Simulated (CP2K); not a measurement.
# CH4F2Si (SMILES C[SiH](F)F) at GFN2-xTB

Aim: the energy change on altering one bond length of CH4F2Si at GFN2-xTB, from 2 runs. 

Program for the calculation: CP2K 2026.2.

3 further runs of the same task are left out: 3 set aside as unsound or not needed.

## Step 1: Starting point

CH4F2Si: 8 atoms, total charge 0, spin state singlet. SMILES: `C[SiH](F)F`. Geometry: relaxed at PBE0-D4/def2-TZVP.

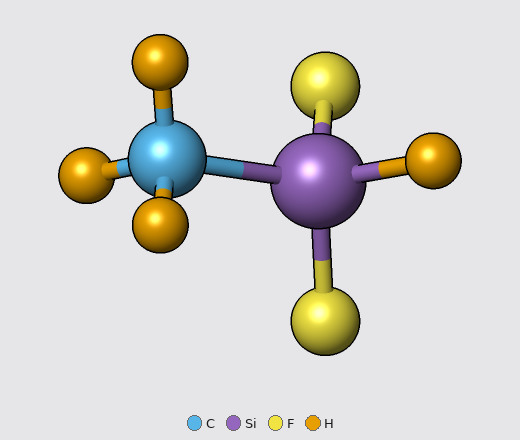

The structure, seen from a chosen angle (carbon blue, silicon purple, fluorine yellow, hydrogen amber).

## Step 2: A single-point energy at GFN2-xTB

molecule.inp

```
&GLOBAL
    PROJECT molecule
    RUN_TYPE ENERGY
    PRINT_LEVEL MEDIUM
&END GLOBAL

&FORCE_EVAL
    METHOD QS
    &DFT
        &QS
            METHOD XTB
            EPS_DEFAULT 1.0E-10
            &XTB
                GFN_TYPE TBLITE
                &TBLITE
                    METHOD GFN2
                &END TBLITE
                CHECK_ATOMIC_CHARGES F
            &END XTB
        &END QS
        &POISSON
            PERIODIC NONE
            POISSON_SOLVER ANALYTIC
        &END POISSON
        &SCF
            SCF_GUESS ATOMIC
            EPS_SCF 1.0E-07
            MAX_SCF 150
            ADDED_MOS 8
            &DIAGONALIZATION
                ALGORITHM STANDARD
            &END DIAGONALIZATION
            &MIXING
                METHOD DIRECT_P_MIXING
                ALPHA 0.4
            &END MIXING
        &END SCF
        &PRINT
            &MOMENTS
                PERIODIC F
                REFERENCE COM
                MAX_MOMENT 1
            &END MOMENTS
            &MO ON
                ENERGIES T
                OCCUPATION_NUMBERS T
                NDIGITS 6
                &EACH
                    QS_SCF 0
                &END EACH
                ADD_LAST NUMERIC
            &END MO
            &HIRSHFELD OFF
            &END HIRSHFELD
        &END PRINT
    &END DFT
    &SUBSYS
        &CELL
            ABC 11.4 11.4 10.6
            PERIODIC NONE
        &END CELL
        &COORD
            UNIT bohr
            C     -0.7315130     1.6661715    -0.3301352
            Si     0.6222868    -1.4649157     0.3412845
            F      3.6212822    -1.2818012     0.4284009
            F     -0.0668963    -3.3710824    -1.8783878
            H     -0.0253223     2.3980625    -2.1266978
            H     -0.2318694     3.0065543     1.1589690
            H     -2.7907475     1.5578902    -0.4372826
            H     -0.2231767    -2.6185935     2.7382132
        &END COORD
        &TOPOLOGY
            &CENTER_COORDINATES
            &END CENTER_COORDINATES
        &END TOPOLOGY
    &END SUBSYS
&END FORCE_EVAL
```

Started as:

```console
$ OMP_NUM_THREADS=1 cp2k.psmp -i molecule.inp > molecule.out 2>&1
```

The log of the run:

```text
CP2K| version string:                                       CP2K version 2026.2
[...]
 GLOBAL| Method name                                                        CP2K
[...]
 GLOBAL| Run type                                                         ENERGY
[...]
                             - Atoms:                                          8
[...]
                             - Spherical basis functions:                     25
[...]
 Number of electrons:                                                         26
[...]
  *** SCF run converged in    17 steps ***
[...]
  Fermi energy:                                                -0.19597217767229
[...]
 TB_DIPOLE| Moment [Debye]         -1.23741710       1.05494142       1.02302033
 TB_DIPOLE| Derivative [a.u.]       0.00000000       0.00000000       0.00000000
[...]
 ENERGY| Total FORCE_EVAL ( QS ) energy [hartree]            -15.497553230931375
[...]
```

Run time: 0.22 s. Hardware: 1 thread of Arm Neoverse V2, shared host.

## Step 3: The distorted shape

mol.inp

```
&GLOBAL
 PROJECT_NAME mol
 RUN_TYPE ENERGY
 PRINT_LEVEL MEDIUM
&END GLOBAL

&FORCE_EVAL
 METHOD QS
 &DFT
  &QS
   METHOD XTB
   EPS_DEFAULT 1.0E-10
   &XTB
    GFN_TYPE TBLITE
    &TBLITE
     METHOD GFN2
    &END TBLITE
    CHECK_ATOMIC_CHARGES F
   &END XTB
  &END QS
  &POISSON
   PERIODIC NONE
   POISSON_SOLVER ANALYTIC
  &END POISSON
  &SCF
   SCF_GUESS ATOMIC
   EPS_SCF 1.0E-07
   MAX_SCF 150
   ADDED_MOS 8
   &DIAGONALIZATION
    ALGORITHM STANDARD
   &END DIAGONALIZATION
   &MIXING
    METHOD DIRECT_P_MIXING
    ALPHA 0.4
   &END MIXING
  &END SCF
  &PRINT
   &MOMENTS
    PERIODIC F
    REFERENCE COM
    MAX_MOMENT 1
   &END MOMENTS
   &MO ON
    ENERGIES T
    OCCUPATION_NUMBERS T
    NDIGITS 6
    &EACH
     QS_SCF 0
    &END EACH
    ADD_LAST NUMERIC
   &END MO
   &HIRSHFELD OFF
   &END HIRSHFELD
  &END PRINT
 &END DFT
 &SUBSYS
  &CELL
   ABC 11.6 11.9 10.7
   PERIODIC NONE
  &END CELL
  &COORD
   UNIT bohr
   C     -1.1376435     2.6054769    -0.5315573
   Si     0.6222868    -1.4649157     0.3412845
   F      3.6212822    -1.2818012     0.4284009
   F     -0.0668963    -3.3710824    -1.8783878
   H     -0.4314528     3.3373678    -2.3281199
   H     -0.6379999     3.9458596     0.9575469
   H     -3.1968780     2.4971956    -0.6387048
   H     -0.2231767    -2.6185935     2.7382132
  &END COORD
  &TOPOLOGY
   &CENTER_COORDINATES
   &END CENTER_COORDINATES
  &END TOPOLOGY
 &END SUBSYS
&END FORCE_EVAL
```

Started as:

```console
$ OMP_NUM_THREADS=1 cp2k.psmp mol.inp > mol.out
```

The log of the run:

```text
CP2K| version string:                                       CP2K version 2026.2
[...]
 GLOBAL| Method name                                                        CP2K
[...]
 GLOBAL| Run type                                                         ENERGY
[...]
                             - Atoms:                                          8
[...]
                             - Spherical basis functions:                     25
[...]
 Number of electrons:                                                         26
[...]
  *** SCF run converged in    24 steps ***
[...]
  Fermi energy:                                                -0.25897221003000
[...]
 TB_DIPOLE| Moment [Debye]         -1.09807565       0.66958413       1.14932508
 TB_DIPOLE| Derivative [a.u.]       0.00000000       0.00000000       0.00000000
[...]
 ENERGY| Total FORCE_EVAL ( QS ) energy [hartree]            -15.451615856258718
[...]
```

It took 0.22 s on 1 thread of Arm Neoverse V2, shared host.

## Step 4: Summary of results

Level: GFN2-xTB.

| quantity | value |
| --- | --- |
| first shape: total energy | -15.49755 Eh |
| first shape: dipole moment (from atomic charges alone) | 1.92 D |
| first shape: HOMO energy | -11.74 eV |
| first shape: LUMO energy | -4.43 eV |
| first shape: HOMO–LUMO gap | 7.31 eV |
| first shape: dispersion energy | -9.00 kJ/mol |
| distorted shape: total energy | -15.45162 Eh |
| distorted shape: dipole moment (from atomic charges alone) | 1.72 D |
| distorted shape: HOMO energy | -10.96 eV |
| distorted shape: LUMO energy | -6.15 eV |
| distorted shape: HOMO–LUMO gap | 4.81 eV |
| distorted shape: dispersion energy | -9.32 kJ/mol |
| energy change with the C1–Si2 bond stretched from 1.840 to 2.392 Å | 1.250 eV |

What this shows: With the C1–Si2 bond stretched from 1.840 to 2.392 Å the energy rises by 1.25 eV (121 kJ/mol). The first shape isn't relaxed at this level, so the change isn't measured from a minimum. The dipole (first shape) comes from point charges on the atoms alone, without atomic dipoles, so it is partial. The dipole (distorted shape) comes from point charges on the atoms alone, without atomic dipoles, so it is partial.
